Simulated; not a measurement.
## Run report: CH₉OPSi₂, molecular dynamics (part 1 of 2)

- system: CH₉OPSi₂, SMILES C[SiH](P)[SiH2]O
- method: RKS PBE-D4/STO-3G

The run did not end well. It belongs to a series of runs on one base structure; here: dynamics from the start.

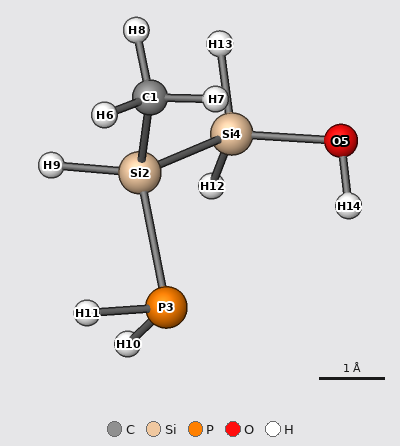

*The starting structure (ball-and-stick view, seen at a tilt; atoms are numbered from 1 in the order of the input).*

## Input file
```yaml
crystal:
  periodic: [false, false, false]
  atoms:
    - { symbol: C, position_ang: [-1.773585, 0.795709, -0.199083] }
    - { symbol: Si, position_ang: [-0.338244, -0.424608, -0.344929] }
    - { symbol: P, position_ang: [-0.34029, -1.748838, 1.457411] }
    - { symbol: Si, position_ang: [1.647941, 0.669992, -0.551329] }
    - { symbol: O, position_ang: [2.109588, 1.63982, 0.819727] }
    - { symbol: H, position_ang: [-2.741286, 0.271004, -0.124556] }
    - { symbol: H, position_ang: [-1.671977, 1.434122, 0.694541] }
    - { symbol: H, position_ang: [-1.823524, 1.460153, -1.078239] }
    - { symbol: H, position_ang: [-0.561698, -1.208433, -1.560431] }
    - { symbol: H, position_ang: [0.497635, -2.710352, 0.827659] }
    - { symbol: H, position_ang: [-1.502995, -2.448435, 1.033276] }
    - { symbol: H, position_ang: [2.689904, -0.315793, -0.865274] }
    - { symbol: H, position_ang: [1.60789, 1.62359, -1.652735] }
    - { symbol: H, position_ang: [2.187741, 0.93307, 1.572962] }
basis:
  gaussian: { orbitals: STO-3G }
hamiltonian:
  xc: pbe
  dispersion: d4
md:
  timestep: 0.5
  n_steps: 132
  ensemble: nvt_langevin
  temperature: 300.0
  initial_velocities: maxwell_boltzmann
  seed: 451178
  friction: 0.001
  temperature_schedule:
    - { n_steps: 32, end_temperature: 300.0 }
    - { n_steps: 99, end_temperature: 900.0 }
```

Hardware: 1 thread of Intel Xeon @ 2.50GHz (Skylake/Cascade Lake), 12 GiB of memory available, shared host.

Launched with:
```bash
dft run input.yaml --threads 1 --pin off --max-ram 2048MiB --backend cpu --events-out ev --progress --plain --runs-dir out
```

## Output
```
Engine: dft, x86_64-unknown-linux-gnu
Functional definition: PBE
  parameter kappa = 0.804
  parameter beta = 0.06672455060314922
  exchange = pbe_x(kappa = kappa, mu = beta*pi^2/3)
  correlation = pbe_c(beta = beta)
619 factors; integrals over basis functions are off by at most 1.2e-5 eV
mean field evaluation 1: about -27926.3332 eV, gradient 2.9e1 eV
mean field evaluation 2: about -27918.4230 eV, gradient 6.1e1 eV
mean field evaluation 4: about -27929.1499 eV, gradient 3.0e0 eV
mean field evaluation 8: about -27929.0966 eV, gradient 4.5e-2 eV
mean field -27929.09660722 eV, -1026.3753692936 hartree, gradient 2.7e-5 eV, S^2 0.000000; 0 other end points of the search recorded, 0 dependent functions left out
the calculation of the forces begins
reference -27929.09663405 eV, -1026.3753702799 hartree; 33, 33 occupied and 13, 13 virtual orbitals, 619 factors
md step     0: t =     0.00 fs  T =   278.6 K (target 300.0 K)  F+E_penalty+E_count = -27929.45820623 eV  E_kin = 0.504114 eV  (23 SCF iters)
these checks for a lower state are left out or cut short: starts, cluster_reference, orbital_swaps, neighbouring_geometries, increment
619 factors; integrals over basis functions are off by at most 1.2e-5 eV
mean field evaluation 16: about -27929.1634 eV, gradient 6.9e-1 eV
mean field -27929.08187287 eV, -1026.3748278163 hartree, gradient 1.3e-5 eV, S^2 0.000000; 0 other end points of the search recorded, 0 dependent functions left out
the calculation of the forces begins
reference -27929.08189973 eV, -1026.3748288033 hartree; 33, 33 occupied and 13, 13 virtual orbitals, 619 factors
md step     1: t =     0.50 fs  T =   270.6 K (target 300.0 K)  F+E_penalty+E_count = -27929.44324587 eV  E_kin = 0.489715 eV  (26 SCF iters, 3 dispersion substeps)
[... from here on the SCF iterations and repeated set-up lines of each step are left out, up to the last step ...]
md step     2: t =     1.00 fs  T =   249.7 K (target 300.0 K)  F+E_penalty+E_count = -27929.40241085 eV  E_kin = 0.451861 eV  (26 SCF iters, 3 dispersion substeps)
md step     3: t =     1.50 fs  T =   218.3 K (target 300.0 K)  F+E_penalty+E_count = -27929.34587057 eV  E_kin = 0.395102 eV  (26 SCF iters, 3 dispersion substeps)
md step     4: t =     2.00 fs  T =   186.8 K (target 300.0 K)  F+E_penalty+E_count = -27929.28640518 eV  E_kin = 0.338076 eV  (26 SCF iters, 3 dispersion substeps)
md step     5: t =     2.50 fs  T =   160.1 K (target 300.0 K)  F+E_penalty+E_count = -27929.23521488 eV  E_kin = 0.289674 eV  (26 SCF iters, 3 dispersion substeps)
md step     6: t =     3.00 fs  T =   143.2 K (target 300.0 K)  F+E_penalty+E_count = -27929.19995766 eV  E_kin = 0.259111 eV  (20 SCF iters, 3 dispersion substeps)
md step     7: t =     3.50 fs  T =   132.8 K (target 300.0 K)  F+E_penalty+E_count = -27929.18343516 eV  E_kin = 0.240351 eV  (20 SCF iters, 3 dispersion substeps)
md step     8: t =     4.00 fs  T =   134.2 K (target 300.0 K)  F+E_penalty+E_count = -27929.18359155 eV  E_kin = 0.242943 eV  (20 SCF iters, 3 dispersion substeps)
md step     9: t =     4.50 fs  T =   142.0 K (target 300.0 K)  F+E_penalty+E_count = -27929.19505202 eV  E_kin = 0.256921 eV  (26 SCF iters, 3 dispersion substeps)
md step    10: t =     5.00 fs  T =   148.4 K (target 300.0 K)  F+E_penalty+E_count = -27929.21094383 eV  E_kin = 0.268488 eV  (26 SCF iters, 3 dispersion substeps)
md step    11: t =     5.50 fs  T =   154.5 K (target 300.0 K)  F+E_penalty+E_count = -27929.22566090 eV  E_kin = 0.279553 eV  (26 SCF iters, 3 dispersion substeps)
md step    12: t =     6.00 fs  T =   159.0 K (target 300.0 K)  F+E_penalty+E_count = -27929.23594335 eV  E_kin = 0.287744 eV  (26 SCF iters, 3 dispersion substeps)
md step    13: t =     6.50 fs  T =   160.2 K (target 300.0 K)  F+E_penalty+E_count = -27929.23903351 eV  E_kin = 0.289971 eV  (26 SCF iters, 3 dispersion substeps)
md step    14: t =     7.00 fs  T =   156.5 K (target 300.0 K)  F+E_penalty+E_count = -27929.23331736 eV  E_kin = 0.283145 eV  (26 SCF iters, 3 dispersion substeps)
md step    15: t =     7.50 fs  T =   148.2 K (target 300.0 K)  F+E_penalty+E_count = -27929.21817819 eV  E_kin = 0.268225 eV  (26 SCF iters, 3 dispersion substeps)
md step    16: t =     8.00 fs  T =   135.1 K (target 300.0 K)  F+E_penalty+E_count = -27929.19419398 eV  E_kin = 0.244409 eV  (26 SCF iters, 3 dispersion substeps)
md step    17: t =     8.50 fs  T =   118.8 K (target 300.0 K)  F+E_penalty+E_count = -27929.16360292 eV  E_kin = 0.214996 eV  (26 SCF iters, 3 dispersion substeps)
md step    18: t =     9.00 fs  T =   101.5 K (target 300.0 K)  F+E_penalty+E_count = -27929.13169762 eV  E_kin = 0.183732 eV  (24 SCF iters, 3 dispersion substeps)
md step    19: t =     9.50 fs  T =    87.2 K (target 300.0 K)  F+E_penalty+E_count = -27929.10627949 eV  E_kin = 0.157842 eV  (20 SCF iters, 3 dispersion substeps)
md step    20: t =    10.00 fs  T =    80.1 K (target 300.0 K)  F+E_penalty+E_count = -27929.09531415 eV  E_kin = 0.144993 eV  (20 SCF iters, 3 dispersion substeps)
md step    21: t =    10.50 fs  T =    85.7 K (target 300.0 K)  F+E_penalty+E_count = -27929.10539987 eV  E_kin = 0.155101 eV  (20 SCF iters, 3 dispersion substeps)
md step    22: t =    11.00 fs  T =   101.4 K (target 300.0 K)  F+E_penalty+E_count = -27929.13699059 eV  E_kin = 0.183456 eV  (20 SCF iters, 3 dispersion substeps)
md step    23: t =    11.50 fs  T =   127.8 K (target 300.0 K)  F+E_penalty+E_count = -27929.18387690 eV  E_kin = 0.231350 eV  (20 SCF iters, 3 dispersion substeps)
md step    24: t =    12.00 fs  T =   155.2 K (target 300.0 K)  F+E_penalty+E_count = -27929.23579456 eV  E_kin = 0.280831 eV  (26 SCF iters, 3 dispersion substeps)
md step    25: t =    12.50 fs  T =   182.4 K (target 300.0 K)  F+E_penalty+E_count = -27929.28068879 eV  E_kin = 0.330053 eV  (26 SCF iters, 3 dispersion substeps)
md step    26: t =    13.00 fs  T =   198.5 K (target 300.0 K)  F+E_penalty+E_count = -27929.30809604 eV  E_kin = 0.359125 eV  (26 SCF iters, 3 dispersion substeps)
md step    27: t =    13.50 fs  T =   204.4 K (target 300.0 K)  F+E_penalty+E_count = -27929.31287057 eV  E_kin = 0.369861 eV  (26 SCF iters, 3 dispersion substeps)
md step    28: t =    14.00 fs  T =   198.2 K (target 300.0 K)  F+E_penalty+E_count = -27929.29646329 eV  E_kin = 0.358697 eV  (26 SCF iters, 3 dispersion substeps)
md step    29: t =    14.50 fs  T =   181.1 K (target 300.0 K)  F+E_penalty+E_count = -27929.26545490 eV  E_kin = 0.327804 eV  (26 SCF iters, 3 dispersion substeps)
md step    30: t =    15.00 fs  T =   165.3 K (target 300.0 K)  F+E_penalty+E_count = -27929.22919398 eV  E_kin = 0.299193 eV  (26 SCF iters, 3 dispersion substeps)
md step    31: t =    15.50 fs  T =   145.6 K (target 300.0 K)  F+E_penalty+E_count = -27929.19769703 eV  E_kin = 0.263480 eV  (26 SCF iters, 3 dispersion substeps)
md step    32: t =    16.00 fs  T =   136.2 K (target 300.0 K)  F+E_penalty+E_count = -27929.17917980 eV  E_kin = 0.246498 eV  (20 SCF iters, 3 dispersion substeps)
md step    33: t =    16.50 fs  T =   137.2 K (target 303.0 K)  F+E_penalty+E_count = -27929.17818106 eV  E_kin = 0.248329 eV  (20 SCF iters, 3 dispersion substeps)
md step    34: t =    17.00 fs  T =   145.1 K (target 309.1 K)  F+E_penalty+E_count = -27929.19397926 eV  E_kin = 0.262505 eV  (26 SCF iters, 3 dispersion substeps)
md step    35: t =    17.50 fs  T =   161.2 K (target 315.2 K)  F+E_penalty+E_count = -27929.22237457 eV  E_kin = 0.291668 eV  (26 SCF iters, 3 dispersion substeps)
md step    36: t =    18.00 fs  T =   180.4 K (target 321.2 K)  F+E_penalty+E_count = -27929.25747156 eV  E_kin = 0.326399 eV  (26 SCF iters, 3 dispersion substeps)
md step    37: t =    18.50 fs  T =   198.4 K (target 327.3 K)  F+E_penalty+E_count = -27929.29127050 eV  E_kin = 0.359096 eV  (26 SCF iters, 3 dispersion substeps)
md step    38: t =    19.00 fs  T =   215.0 K (target 333.3 K)  F+E_penalty+E_count = -27929.31663513 eV  E_kin = 0.389158 eV  (26 SCF iters, 3 dispersion substeps)
md step    39: t =    19.50 fs  T =   224.1 K (target 339.4 K)  F+E_penalty+E_count = -27929.32844188 eV  E_kin = 0.405621 eV  (24 SCF iters, 3 dispersion substeps)
md step    40: t =    20.00 fs  T =   221.5 K (target 345.5 K)  F+E_penalty+E_count = -27929.32422393 eV  E_kin = 0.400833 eV  (26 SCF iters, 3 dispersion substeps)
md step    41: t =    20.50 fs  T =   213.9 K (target 351.5 K)  F+E_penalty+E_count = -27929.30467524 eV  E_kin = 0.387104 eV  (26 SCF iters, 3 dispersion substeps)
md step    42: t =    21.00 fs  T =   198.3 K (target 357.6 K)  F+E_penalty+E_count = -27929.27344062 eV  E_kin = 0.358903 eV  (26 SCF iters, 3 dispersion substeps)
md step    43: t =    21.50 fs  T =   179.5 K (target 363.6 K)  F+E_penalty+E_count = -27929.23640650 eV  E_kin = 0.324822 eV  (26 SCF iters, 3 dispersion substeps)
md step    44: t =    22.00 fs  T =   156.3 K (target 369.7 K)  F+E_penalty+E_count = -27929.20116108 eV  E_kin = 0.282885 eV  (26 SCF iters, 3 dispersion substeps)
md step    45: t =    22.50 fs  T =   140.4 K (target 375.8 K)  F+E_penalty+E_count = -27929.17543174 eV  E_kin = 0.254009 eV  (20 SCF iters, 3 dispersion substeps)
md step    46: t =    23.00 fs  T =   134.8 K (target 381.8 K)  F+E_penalty+E_count = -27929.16476197 eV  E_kin = 0.243985 eV  (26 SCF iters, 3 dispersion substeps)
md step    47: t =    23.50 fs  T =   138.5 K (target 387.9 K)  F+E_penalty+E_count = -27929.17182129 eV  E_kin = 0.250650 eV  (26 SCF iters, 3 dispersion substeps)
md step    48: t =    24.00 fs  T =   152.3 K (target 393.9 K)  F+E_penalty+E_count = -27929.19400021 eV  E_kin = 0.275538 eV  (26 SCF iters, 3 dispersion substeps)
md step    49: t =    24.50 fs  T =   165.3 K (target 400.0 K)  F+E_penalty+E_count = -27929.22275241 eV  E_kin = 0.299179 eV  (26 SCF iters, 3 dispersion substeps)
md step    50: t =    25.00 fs  T =   174.1 K (target 406.1 K)  F+E_penalty+E_count = -27929.24671367 eV  E_kin = 0.315122 eV  (26 SCF iters, 3 dispersion substeps)
md step    51: t =    25.50 fs  T =   182.2 K (target 412.1 K)  F+E_penalty+E_count = -27929.25748411 eV  E_kin = 0.329673 eV  (26 SCF iters, 3 dispersion substeps)
md step    52: t =    26.00 fs  T =   177.0 K (target 418.2 K)  F+E_penalty+E_count = -27929.25082993 eV  E_kin = 0.320320 eV  (26 SCF iters, 3 dispersion substeps)
md step    53: t =    26.50 fs  T =   163.1 K (target 424.2 K)  F+E_penalty+E_count = -27929.22840602 eV  E_kin = 0.295207 eV  (26 SCF iters, 3 dispersion substeps)
md step    54: t =    27.00 fs  T =   145.9 K (target 430.3 K)  F+E_penalty+E_count = -27929.19496185 eV  E_kin = 0.263990 eV  (26 SCF iters, 3 dispersion substeps)
md step    55: t =    27.50 fs  T =   128.6 K (target 436.4 K)  F+E_penalty+E_count = -27929.15696035 eV  E_kin = 0.232727 eV  (26 SCF iters, 3 dispersion substeps)
md step    56: t =    28.00 fs  T =   109.7 K (target 442.4 K)  F+E_penalty+E_count = -27929.12038958 eV  E_kin = 0.198541 eV  (26 SCF iters, 3 dispersion substeps)
md step    57: t =    28.50 fs  T =    94.8 K (target 448.5 K)  F+E_penalty+E_count = -27929.08943196 eV  E_kin = 0.171499 eV  (20 SCF iters, 3 dispersion substeps)
md step    58: t =    29.00 fs  T =    85.7 K (target 454.5 K)  F+E_penalty+E_count = -27929.06685570 eV  E_kin = 0.155144 eV  (20 SCF iters, 3 dispersion substeps)
md step    59: t =    29.50 fs  T =    81.4 K (target 460.6 K)  F+E_penalty+E_count = -27929.05459421 eV  E_kin = 0.147272 eV  (24 SCF iters, 3 dispersion substeps)
md step    60: t =    30.00 fs  T =    80.4 K (target 466.7 K)  F+E_penalty+E_count = -27929.05380362 eV  E_kin = 0.145423 eV  (21 SCF iters, 3 dispersion substeps)
md step    61: t =    30.50 fs  T =    88.1 K (target 472.7 K)  F+E_penalty+E_count = -27929.06456510 eV  E_kin = 0.159407 eV  (20 SCF iters, 3 dispersion substeps)
md step    62: t =    31.00 fs  T =   102.5 K (target 478.8 K)  F+E_penalty+E_count = -27929.08593480 eV  E_kin = 0.185559 eV  (26 SCF iters, 3 dispersion substeps)
md step    63: t =    31.50 fs  T =   119.1 K (target 484.8 K)  F+E_penalty+E_count = -27929.11562367 eV  E_kin = 0.215529 eV  (26 SCF iters, 3 dispersion substeps)
md step    64: t =    32.00 fs  T =   138.8 K (target 490.9 K)  F+E_penalty+E_count = -27929.14893484 eV  E_kin = 0.251136 eV  (26 SCF iters, 3 dispersion substeps)
md step    65: t =    32.50 fs  T =   159.2 K (target 497.0 K)  F+E_penalty+E_count = -27929.18047924 eV  E_kin = 0.288051 eV  (26 SCF iters, 3 dispersion substeps)
md step    66: t =    33.00 fs  T =   169.6 K (target 503.0 K)  F+E_penalty+E_count = -27929.20438318 eV  E_kin = 0.306882 eV  (26 SCF iters, 3 dispersion substeps)
md step    67: t =    33.50 fs  T =   173.8 K (target 509.1 K)  F+E_penalty+E_count = -27929.21570388 eV  E_kin = 0.314572 eV  (26 SCF iters, 3 dispersion substeps)
md step    68: t =    34.00 fs  T =   177.9 K (target 515.2 K)  F+E_penalty+E_count = -27929.21272146 eV  E_kin = 0.321981 eV  (26 SCF iters, 3 dispersion substeps)
md step    69: t =    34.50 fs  T =   169.8 K (target 521.2 K)  F+E_penalty+E_count = -27929.19676371 eV  E_kin = 0.307193 eV  (26 SCF iters, 3 dispersion substeps)
md step    70: t =    35.00 fs  T =   158.4 K (target 527.3 K)  F+E_penalty+E_count = -27929.17428717 eV  E_kin = 0.286728 eV  (26 SCF iters, 3 dispersion substeps)
md step    71: t =    35.50 fs  T =   147.5 K (target 533.3 K)  F+E_penalty+E_count = -27929.15537868 eV  E_kin = 0.266980 eV  (26 SCF iters, 3 dispersion substeps)
md step    72: t =    36.00 fs  T =   142.2 K (target 539.4 K)  F+E_penalty+E_count = -27929.14967039 eV  E_kin = 0.257302 eV  (26 SCF iters, 3 dispersion substeps)
md step    73: t =    36.50 fs  T =   150.4 K (target 545.5 K)  F+E_penalty+E_count = -27929.16370790 eV  E_kin = 0.272141 eV  (26 SCF iters, 3 dispersion substeps)
md step    74: t =    37.00 fs  T =   170.6 K (target 551.5 K)  F+E_penalty+E_count = -27929.19732320 eV  E_kin = 0.308786 eV  (26 SCF iters, 3 dispersion substeps)
md step    75: t =    37.50 fs  T =   190.9 K (target 557.6 K)  F+E_penalty+E_count = -27929.24229502 eV  E_kin = 0.345393 eV  (26 SCF iters, 3 dispersion substeps)
md step    76: t =    38.00 fs  T =   217.0 K (target 563.6 K)  F+E_penalty+E_count = -27929.28573837 eV  E_kin = 0.392661 eV  (26 SCF iters, 3 dispersion substeps)
md step    77: t =    38.50 fs  T =   229.4 K (target 569.7 K)  F+E_penalty+E_count = -27929.31610412 eV  E_kin = 0.415062 eV  (26 SCF iters, 3 dispersion substeps)
md step    78: t =    39.00 fs  T =   234.2 K (target 575.8 K)  F+E_penalty+E_count = -27929.32744229 eV  E_kin = 0.423778 eV  (24 SCF iters, 3 dispersion substeps)
md step    79: t =    39.50 fs  T =   229.0 K (target 581.8 K)  F+E_penalty+E_count = -27929.31813488 eV  E_kin = 0.414464 eV  (26 SCF iters, 3 dispersion substeps)
md step    80: t =    40.00 fs  T =   218.5 K (target 587.9 K)  F+E_penalty+E_count = -27929.29188804 eV  E_kin = 0.395414 eV  (26 SCF iters, 3 dispersion substeps)
md step    81: t =    40.50 fs  T =   198.1 K (target 593.9 K)  F+E_penalty+E_count = -27929.25566133 eV  E_kin = 0.358573 eV  (26 SCF iters, 3 dispersion substeps)
md step    82: t =    41.00 fs  T =   177.1 K (target 600.0 K)  F+E_penalty+E_count = -27929.21625071 eV  E_kin = 0.320501 eV  (26 SCF iters, 3 dispersion substeps)
md step    83: t =    41.50 fs  T =   161.3 K (target 606.1 K)  F+E_penalty+E_count = -27929.17938940 eV  E_kin = 0.291963 eV  (26 SCF iters, 3 dispersion substeps)
md step    84: t =    42.00 fs  T =   141.6 K (target 612.1 K)  F+E_penalty+E_count = -27929.14921312 eV  E_kin = 0.256240 eV  (26 SCF iters, 3 dispersion substeps)
md step    85: t =    42.50 fs  T =   132.2 K (target 618.2 K)  F+E_penalty+E_count = -27929.12746837 eV  E_kin = 0.239280 eV  (26 SCF iters, 3 dispersion substeps)
md step    86: t =    43.00 fs  T =   125.3 K (target 624.2 K)  F+E_penalty+E_count = -27929.11383257 eV  E_kin = 0.226725 eV  (26 SCF iters, 3 dispersion substeps)
md step    87: t =    43.50 fs  T =   123.8 K (target 630.3 K)  F+E_penalty+E_count = -27929.10741016 eV  E_kin = 0.224111 eV  (26 SCF iters, 3 dispersion substeps)
md step    88: t =    44.00 fs  T =   123.0 K (target 636.4 K)  F+E_penalty+E_count = -27929.10646504 eV  E_kin = 0.222548 eV  (20 SCF iters, 3 dispersion substeps)
md step    89: t =    44.50 fs  T =   125.4 K (target 642.4 K)  F+E_penalty+E_count = -27929.10993359 eV  E_kin = 0.226963 eV  (26 SCF iters, 3 dispersion substeps)
md step    90: t =    45.00 fs  T =   126.4 K (target 648.5 K)  F+E_penalty+E_count = -27929.11648564 eV  E_kin = 0.228826 eV  (26 SCF iters, 3 dispersion substeps)
md step    91: t =    45.50 fs  T =   135.1 K (target 654.5 K)  F+E_penalty+E_count = -27929.12401980 eV  E_kin = 0.244473 eV  (26 SCF iters, 3 dispersion substeps)
md step    92: t =    46.00 fs  T =   138.9 K (target 660.6 K)  F+E_penalty+E_count = -27929.12930069 eV  E_kin = 0.251411 eV  (26 SCF iters, 3 dispersion substeps)
md step    93: t =    46.50 fs  T =   143.0 K (target 666.7 K)  F+E_penalty+E_count = -27929.13013071 eV  E_kin = 0.258842 eV  (26 SCF iters, 3 dispersion substeps)
md step    94: t =    47.00 fs  T =   140.0 K (target 672.7 K)  F+E_penalty+E_count = -27929.12672352 eV  E_kin = 0.253345 eV  (26 SCF iters, 3 dispersion substeps)
md step    95: t =    47.50 fs  T =   142.5 K (target 678.8 K)  F+E_penalty+E_count = -27929.11757064 eV  E_kin = 0.257818 eV  (26 SCF iters, 3 dispersion substeps)
md step    96: t =    48.00 fs  T =   131.4 K (target 684.8 K)  F+E_penalty+E_count = -27929.10154953 eV  E_kin = 0.237840 eV  (26 SCF iters, 3 dispersion substeps)
md step    97: t =    48.50 fs  T =   120.3 K (target 690.9 K)  F+E_penalty+E_count = -27929.08315121 eV  E_kin = 0.217636 eV  (24 SCF iters, 3 dispersion substeps)
md step    98: t =    49.00 fs  T =   107.9 K (target 697.0 K)  F+E_penalty+E_count = -27929.06866537 eV  E_kin = 0.195316 eV  (26 SCF iters, 3 dispersion substeps)
md step    99: t =    49.50 fs  T =   106.7 K (target 703.0 K)  F+E_penalty+E_count = -27929.06521792 eV  E_kin = 0.193158 eV  (26 SCF iters, 3 dispersion substeps)
md step   100: t =    50.00 fs  T =   113.3 K (target 709.1 K)  F+E_penalty+E_count = -27929.07679717 eV  E_kin = 0.205108 eV  (26 SCF iters, 3 dispersion substeps)
md step   101: t =    50.50 fs  T =   131.1 K (target 715.2 K)  F+E_penalty+E_count = -27929.10329401 eV  E_kin = 0.237328 eV  (26 SCF iters, 3 dispersion substeps)
md step   102: t =    51.00 fs  T =   151.9 K (target 721.2 K)  F+E_penalty+E_count = -27929.13779923 eV  E_kin = 0.274816 eV  (26 SCF iters, 3 dispersion substeps)
md step   103: t =    51.50 fs  T =   175.5 K (target 727.3 K)  F+E_penalty+E_count = -27929.17154700 eV  E_kin = 0.317579 eV  (26 SCF iters, 3 dispersion substeps)
md step   104: t =    52.00 fs  T =   194.4 K (target 733.3 K)  F+E_penalty+E_count = -27929.19723269 eV  E_kin = 0.351774 eV  (26 SCF iters, 3 dispersion substeps)
md step   105: t =    52.50 fs  T =   202.4 K (target 739.4 K)  F+E_penalty+E_count = -27929.20901967 eV  E_kin = 0.366356 eV  (26 SCF iters, 3 dispersion substeps)
md step   106: t =    53.00 fs  T =   207.1 K (target 745.5 K)  F+E_penalty+E_count = -27929.20545541 eV  E_kin = 0.374772 eV  (26 SCF iters, 3 dispersion substeps)
md step   107: t =    53.50 fs  T =   196.5 K (target 751.5 K)  F+E_penalty+E_count = -27929.18879472 eV  E_kin = 0.355579 eV  (26 SCF iters, 3 dispersion substeps)
md step   108: t =    54.00 fs  T =   184.2 K (target 757.6 K)  F+E_penalty+E_count = -27929.16380375 eV  E_kin = 0.333325 eV  (26 SCF iters, 3 dispersion substeps)
md step   109: t =    54.50 fs  T =   170.2 K (target 763.6 K)  F+E_penalty+E_count = -27929.13623690 eV  E_kin = 0.307952 eV  (26 SCF iters, 3 dispersion substeps)
md step   110: t =    55.00 fs  T =   150.0 K (target 769.7 K)  F+E_penalty+E_count = -27929.11245905 eV  E_kin = 0.271447 eV  (26 SCF iters, 3 dispersion substeps)
md step   111: t =    55.50 fs  T =   140.1 K (target 775.8 K)  F+E_penalty+E_count = -27929.09800775 eV  E_kin = 0.253527 eV  (26 SCF iters, 3 dispersion substeps)
```

The PBE-D4/STO-3G dynamics run behind this (14 atoms in its input) was stopped at its time limit after 11 min of wall time on one thread of Intel Xeon Platinum 8259CL (Skylake/Cascade Lake). The machine was shared, and the program was a development build.
